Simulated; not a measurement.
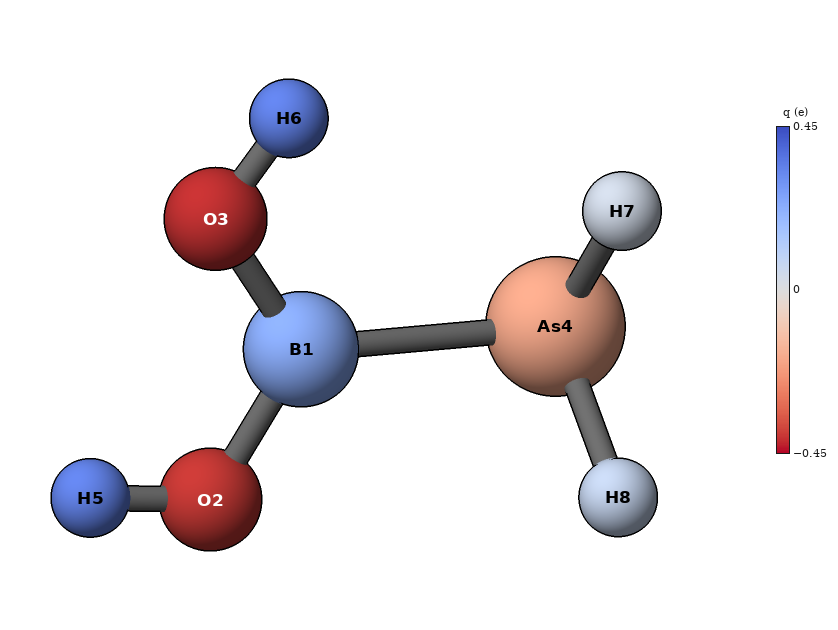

Atoms are coloured by their Mulliken charges. Computed geometry: PBE0-D4/def2-TZVP optimisation. Properties computed with RKS PBE0-D4/def2-TZVP.

List the Mulliken charges.

```tsv
atom	value (e)
B1	0.22
O2	−0.40
O3	−0.41
As4	−0.18
H5	0.33
H6	0.33
H7	0.04
H8	0.07
```

Mulliken values depend strongly on the basis set and can even reverse the polarity of a bond.

Run time: a run of the PBE0-D4/def2-TZVP relaxation behind this (8 atoms in its input) took 15 s of wall time on 8 threads of Arm Neoverse V2. The host was shared with other jobs. The program was a development build.
